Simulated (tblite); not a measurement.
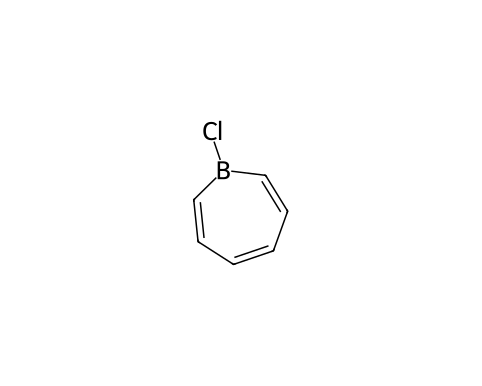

Source: calculation with tblite.

Skeletal drawing of a molecule.

Question: Transcribe the drawing into SMILES.

Answer: ClB1C=CC=CC=C1

Question: Give the formula, hydrogens included.

Answer: C6H6BCl.

Question: An optimisation with GFN2-xTB gave a structure of which point group?

Answer: C2v.
